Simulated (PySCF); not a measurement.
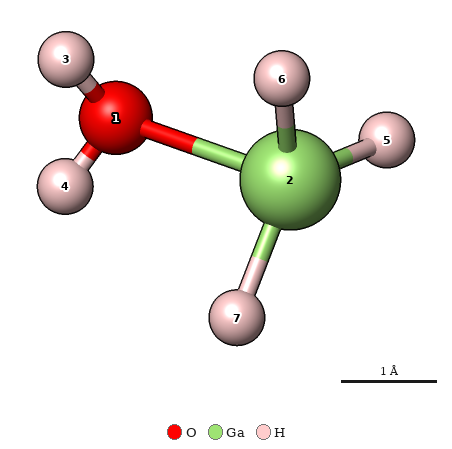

Fig. 1: The starting structure (ball-and-stick view, seen at a tilt; atoms are numbered from 1 in the order of the input). Sticks mark near contacts.

**Geometry relaxation, with input and output: GaH$_{5}$O (charge −1) (part 1 of 2)**

System: GaH$_{5}$O, charge −1, multiplicity 2.
Method: HF/cc-pV(D+d)Z, UHF (PySCF 2.14.0).

The run did not end well. The atoms were displaced at random from an optimised geometry. Figures and captions count atoms from 1; the log counts them from 0 in places.

The input (calc.py):
```python
from pyscf import gto
from pyscf import sgx
from pyscf.geomopt.geometric_solver import kernel as optimise

system = gto.M(
    atom='geometry.xyz',
    charge=-1,
    basis='cc-pv(d+d)z',
    verbose=3,
    spin=1,
    max_memory=1860,
)

mf = system.UHF()
mf = sgx.sgx_fit(mf, auxbasis='def2-universal-jfit')
converged, mol_eq = optimise(mf, maxsteps=100, convergence_set='GAU_TIGHT', coordsys='dlc')
print('converged:', converged)
print(mol_eq.tostring())

mf.reset(mol_eq)
system = mol_eq
mf.kernel()
e_tot = mf.e_tot
print('E(%s) = %.9f' % ('HF', e_tot))
mf.analyze()
```

File geometry.xyz:
```
7
GaH5O
O     -0.204824    -1.209004    -0.192192
Ga     0.140216     0.991589    -0.087348
H     -0.934289    -1.458552     0.437465
H      0.531619    -1.629488     0.123640
H     -0.013966     1.270108    -1.609202
H     -1.171260     1.340693     0.714962
H      1.540894     0.736178     0.548124
```

Run as:
```bash
OMP_NUM_THREADS=1 python calc.py
```

Log:
```
#|     Arguments passed to driver run_optimizer():      |#
convergence_set           GAU_TIGHT
coordsys                  dlc
customengine              <pyscf.geomopt.geometric_solver.PySCFEngine object>
maxiter                   100
----------------------------------------------------------
Custom engine selected.
Bonds will be generated from interatomic distances less than 1.20 times sum of covalent radii
15 internal coordinates being used (instead of 21 Cartesians)
Internal coordinate system (atoms numbered from 1):
Distance 1-2
Distance 1-3
Distance 1-4
Distance 2-5
Distance 2-6
Distance 2-7
Angle 2-1-3
Angle 2-1-4
Angle 3-1-4
Angle 1-2-5
Angle 1-2-6
Angle 1-2-7
Angle 5-2-7
Angle 6-2-7
Out-of-Plane 2-5-6-7
Dihedral 3-1-2-5
Dihedral 3-1-2-6
Dihedral 3-1-2-7
Dihedral 4-1-2-5
Dihedral 4-1-2-6
Dihedral 4-1-2-7
<class 'geometric.internal.Distance'> : 6
<class 'geometric.internal.Angle'> : 8
<class 'geometric.internal.OutOfPlane'> : 1
<class 'geometric.internal.Dihedral'> : 6
> ===== Optimization Info: ====
> Job type: Energy minimization
> Maximum number of optimization cycles: 100
> Initial / maximum trust radius (Angstrom): 0.100 / 0.300
> Convergence Criteria:
> Will converge when all 5 criteria are reached:
>  |Delta-E| < 1.00e-06
>  RMS-Grad  < 1.00e-05
>  Max-Grad  < 1.50e-05
>  RMS-Disp  < 4.00e-05
>  Max-Disp  < 6.00e-05
> === End Optimization Info ===

Geometry optimization cycle 1
Cartesian coordinates (Angstrom)
 Atom        New coordinates             dX        dY        dZ
   O  -0.204824  -1.209004  -0.192192    0.000000  0.000000  0.000000
  Ga   0.140216   0.991589  -0.087348   -0.000000 -0.000000  0.000000
   H  -0.934289  -1.458552   0.437465    0.000000  0.000000  0.000000
   H   0.531619  -1.629488   0.123640   -0.000000  0.000000  0.000000
   H  -0.013966   1.270108  -1.609202    0.000000  0.000000  0.000000
   H  -1.171260   1.340693   0.714962    0.000000  0.000000  0.000000
   H   1.540894   0.736178   0.548124   -0.000000  0.000000  0.000000

WARN: Mole.unit (angstrom) is changed to Bohr

WARN: HOMO 0.0273629977237411 >= LUMO 0.0273629977237411

converged SCF energy = -2000.88575622856  <S^2> = 0.75972148  2S+1 = 2.009698

WARN: SGX-JK neglects the overlap fitting contribution to the gradient, which can cause significant errors. For exact gradients, set fit_ovlp=False OR fit_ovlp=dfj=optk=True.

--------------- SGXUHF_Scanner gradients ---------------
         x                y                z
0 O     0.0862559830     0.0023776346     0.0033124746
1 Ga     0.0024938960    -0.0321201762    -0.0007235692
2 H    -0.0250787736    -0.0114728702     0.0214103885
3 H    -0.0563185499     0.0275661891    -0.0225642078
4 H    -0.0002072465     0.0048632304     0.0160940264
5 H     0.0071973877     0.0040586005    -0.0101996342
6 H    -0.0141113300     0.0050078823    -0.0066856634
----------------------------------------------
cycle 1: E = -2000.88575623  dE = -2000.89  norm(grad) = 0.121979
Step    0 : Gradient = 4.610e-02/8.635e-02 (rms/max) Energy = -2000.8857562286
Hessian Eigenvalues: 2.30000e-02 5.79195e-02 6.68887e-02 ... 1.60000e-01 4.85027e-01 6.92271e-01

Geometry optimization cycle 2
Cartesian coordinates (Angstrom)
 Atom        New coordinates             dX        dY        dZ
   O  -0.247045  -1.222473  -0.206935   -0.042221 -0.013469 -0.014743
  Ga   0.118046   1.090423  -0.099933   -0.022170  0.098834 -0.012585
   H  -0.945292  -1.440177   0.410489   -0.011003  0.018375 -0.026976
   H   0.543170  -1.639827   0.131722    0.011551 -0.010339  0.008082
   H   0.044295   1.201410  -1.700990    0.058261 -0.068698 -0.091788
   H  -1.183512   1.289373   0.836741   -0.012252 -0.051320  0.121779
   H   1.558728   0.762794   0.564355    0.017834  0.026616  0.016231
converged SCF energy = -2000.90228401535  <S^2> = 0.75705326  2S+1 = 2.0070409

WARN: SGX-JK neglects the overlap fitting contribution to the gradient, which can cause significant errors. For exact gradients, set fit_ovlp=False OR fit_ovlp=dfj=optk=True.

--------------- SGXUHF_Scanner gradients ---------------
         x                y                z
0 O     0.0066117713     0.0245402581     0.0003727831
1 Ga    -0.0100943674    -0.0383010804    -0.0031603625
2 H    -0.0067308232    -0.0046311923     0.0022425679
3 H     0.0037998192    -0.0053780778     0.0007193271
4 H     0.0036563878     0.0049232876     0.0019362140
5 H     0.0027191336     0.0099048061     0.0002094528
6 H    -0.0000841519     0.0083100586    -0.0018480502
----------------------------------------------
cycle 2: E = -2000.90228402  dE = -0.0165278  norm(grad) = 0.0505962
Step    1 : Displace = 8.412e-02/1.327e-01 (rms/max) Trust = 1.000e-01 (=) Grad = 1.912e-02/3.973e-02 (rms/max) E (change) = -2000.9022840153 (-1.653e-02) Quality = 1.389
Hessian Eigenvalues: 2.29786e-02 3.69806e-02 5.94367e-02 ... 1.73493e-01 4.86241e-01 8.72210e-01

Geometry optimization cycle 3
Cartesian coordinates (Angstrom)
 Atom        New coordinates             dX        dY        dZ
   O  -0.290991  -1.217309  -0.222380   -0.043945  0.005164 -0.015445
  Ga   0.161129   1.325399  -0.096329    0.043083  0.234976  0.003604
   H  -0.917602  -1.332827   0.429045    0.027691  0.107350  0.018556
   H   0.550827  -1.573615   0.168910    0.007656  0.066212  0.037188
   H   0.028284   1.132057  -1.745300   -0.016011 -0.069354 -0.044310
   H  -1.188820   1.072919   0.826588   -0.005308 -0.216454 -0.010153
   H   1.545562   0.634901   0.574915   -0.013166 -0.127893  0.010560
converged SCF energy = -2000.91913690759  <S^2> = 0.75267389  2S+1 = 2.0026721

WARN: SGX-JK neglects the overlap fitting contribution to the gradient, which can cause significant errors. For exact gradients, set fit_ovlp=False OR fit_ovlp=dfj=optk=True.

--------------- SGXUHF_Scanner gradients ---------------
         x                y                z
0 O    -0.0699310987     0.0344657731     0.0202140930
1 Ga    -0.0022071490    -0.0107087528     0.0030279511
2 H     0.0328335559     0.0019128864    -0.0346398456
3 H     0.0397247364    -0.0223821342     0.0165147781
4 H    -0.0007275338     0.0007543413    -0.0078370927
5 H    -0.0015176877     0.0002824293    -0.0004299245
6 H     0.0015685698    -0.0033215044     0.0028596794
----------------------------------------------
cycle 3: E = -2000.91913691  dE = -0.0168529  norm(grad) = 0.106469
Step    2 : Displace = 1.456e-01/2.390e-01 (rms/max) Trust = 1.414e-01 (+) Grad = 4.024e-02/8.054e-02 (rms/max) E (change) = -2000.9191369076 (-1.685e-02) Quality = 1.296
Hessian Eigenvalues: 2.28097e-02 2.56478e-02 5.97746e-02 ... 1.80419e-01 5.52496e-01 9.64207e-01

Geometry optimization cycle 4
Cartesian coordinates (Angstrom)
 Atom        New coordinates             dX        dY        dZ
   O  -0.309930  -1.287184  -0.256657   -0.018939 -0.069875 -0.034277
  Ga   0.161880   1.404260  -0.101454    0.000751  0.078861 -0.005125
   H  -0.953945  -1.338868   0.429379   -0.036344 -0.006041  0.000334
   H   0.522764  -1.549233   0.185310   -0.028063  0.024382  0.016400
   H   0.060176   1.105971  -1.732062    0.031892 -0.026086  0.013238
   H  -1.150500   1.017239   0.850697    0.038320 -0.055680  0.024109
   H   1.557945   0.689339   0.560235    0.012383  0.054439 -0.014680
converged SCF energy = -2000.92687321641  <S^2> = 0.75259686  2S+1 = 2.0025952

WARN: SGX-JK neglects the overlap fitting contribution to the gradient, which can cause significant errors. For exact gradients, set fit_ovlp=False OR fit_ovlp=dfj=optk=True.

--------------- SGXUHF_Scanner gradients ---------------
         x                y                z
0 O    -0.0302111235     0.0316895404    -0.0095686565
1 Ga    -0.0031757420     0.0001303375    -0.0009755654
2 H     0.0037104319    -0.0050758759    -0.0036074605
3 H     0.0270079534    -0.0149940705     0.0146641629
4 H     0.0010060257    -0.0024374275    -0.0067285866
5 H    -0.0014747253    -0.0031104552     0.0017405451
6 H     0.0027144417    -0.0051292519     0.0035690410
----------------------------------------------
cycle 4: E = -2000.92687322  dE = -0.00773631  norm(grad) = 0.0579216
Step    3 : Displace = 6.098e-02/8.010e-02 (rms/max) Trust = 2.000e-01 (+) Grad = 2.189e-02/4.482e-02 (rms/max) E (change) = -2000.9268732164 (-7.736e-03) Quality = 1.499
Hessian Eigenvalues: 1.60357e-02 2.40774e-02 6.00435e-02 ... 1.79949e-01 7.12930e-01 7.61621e-01

Geometry optimization cycle 5
Cartesian coordinates (Angstrom)
 Atom        New coordinates             dX        dY        dZ
   O  -0.345196  -1.535422  -0.304373   -0.035266 -0.248238 -0.047716
  Ga   0.147426   1.469512  -0.110913   -0.014454  0.065252 -0.009459
   H  -0.979376  -1.345989   0.395046   -0.025431 -0.007122 -0.034332
   H   0.430388  -1.507222   0.208378   -0.092376  0.042010  0.023068
   H   0.124502   1.107783  -1.692396    0.064326  0.001811  0.039666
   H  -1.085226   1.009684   0.910153    0.065274 -0.007555  0.059456
   H   1.595872   0.843179   0.529553    0.037926  0.153840 -0.030682
converged SCF energy = -2000.93691275198  <S^2> = 0.75287316  2S+1 = 2.0028711

WARN: SGX-JK neglects the overlap fitting contribution to the gradient, which can cause significant errors. For exact gradients, set fit_ovlp=False OR fit_ovlp=dfj=optk=True.

--------------- SGXUHF_Scanner gradients ---------------
         x                y                z
0 O     0.0297959493     0.0131021294    -0.0150501308
1 Ga    -0.0135284113     0.0017576933    -0.0085116543
2 H    -0.0038875808    -0.0030406735     0.0187144248
3 H    -0.0262819020    -0.0048303157    -0.0027956927
4 H     0.0055497077    -0.0017941974     0.0000601877
5 H     0.0017277630    -0.0022007931     0.0057272300
6 H     0.0064054092    -0.0031102667     0.0021609788
----------------------------------------------
cycle 5: E = -2000.93691275  dE = -0.0100395  norm(grad) = 0.0526405
Step    4 : Displace = 1.320e-01/2.553e-01 (rms/max) Trust = 2.828e-01 (+) Grad = 1.990e-02/3.586e-02 (rms/max) E (change) = -2000.9369127520 (-1.004e-02) Quality = 1.290
Hessian Eigenvalues: 1.01313e-02 2.38572e-02 6.25705e-02 ... 1.95733e-01 7.10116e-01 9.65729e-01

Geometry optimization cycle 6
Cartesian coordinates (Angstrom)
 Atom        New coordinates             dX        dY        dZ
   O  -0.359548  -1.773561  -0.254560   -0.014353 -0.238139  0.049813
  Ga   0.203190   1.554363  -0.073923    0.055764  0.084850  0.036990
   H  -0.926251  -1.215925   0.303580    0.053124  0.130065 -0.091467
   H   0.357497  -1.381765   0.163432   -0.072891  0.125457 -0.044947
   H   0.051068   1.039652  -1.580816   -0.073434 -0.068130  0.111580
   H  -1.054501   0.953087   0.838854    0.030725 -0.056597 -0.071299
   H   1.616937   0.865672   0.538882    0.021065  0.022493  0.009329
converged SCF energy = -2000.94111756044  <S^2> = 0.75299737  2S+1 = 2.0029951

WARN: SGX-JK neglects the overlap fitting contribution to the gradient, which can cause significant errors. For exact gradients, set fit_ovlp=False OR fit_ovlp=dfj=optk=True.

--------------- SGXUHF_Scanner gradients ---------------
         x                y                z
0 O     0.0428038676    -0.0060738529    -0.0226832630
1 Ga    -0.0055225416     0.0062100401    -0.0089562921
2 H     0.0157089188     0.0163403619     0.0235827604
3 H    -0.0577915792    -0.0072330292    -0.0012053611
4 H     0.0013826307    -0.0016495061     0.0058460067
5 H     0.0001191826    -0.0030164572     0.0015885478
6 H     0.0029911063    -0.0055709576     0.0020528155
----------------------------------------------
cycle 6: E = -2000.94111756  dE = -0.00420481  norm(grad) = 0.0842085
Step    5 : Displace = 1.488e-01/2.442e-01 (rms/max) Trust = 3.000e-01 (+) Grad = 3.183e-02/5.825e-02 (rms/max) E (change) = -2000.9411175604 (-4.205e-03) Quality = 0.765
Hessian Eigenvalues: 1.65604e-02 2.49008e-02 4.51255e-02 ... 2.49338e-01 7.16437e-01 9.01726e-01

Geometry optimization cycle 7
Cartesian coordinates (Angstrom)
 Atom        New coordinates             dX        dY        dZ
   O  -0.354555  -1.743557  -0.229026    0.004993  0.030004  0.025534
  Ga   0.239772   1.543971  -0.068272    0.036582 -0.010391  0.005650
   H  -1.037531  -1.330673   0.317014   -0.111280 -0.114748  0.013434
   H   0.459683  -1.523567   0.169173    0.102186 -0.141802  0.005741
   H   0.018742   1.134023  -1.591616   -0.032326  0.094371 -0.010800
   H  -1.074455   1.054346   0.798846   -0.019954  0.101259 -0.040009
   H   1.636736   0.906981   0.539330    0.019799  0.041308  0.000448
converged SCF energy = -2000.94717527838  <S^2> = 0.75309573  2S+1 = 2.0030933
```

The PySCF run behind this (7 atoms in its input) was stopped at its time limit after 5.5 min of wall time on one thread of Arm Neoverse V1. The host was shared with other jobs.
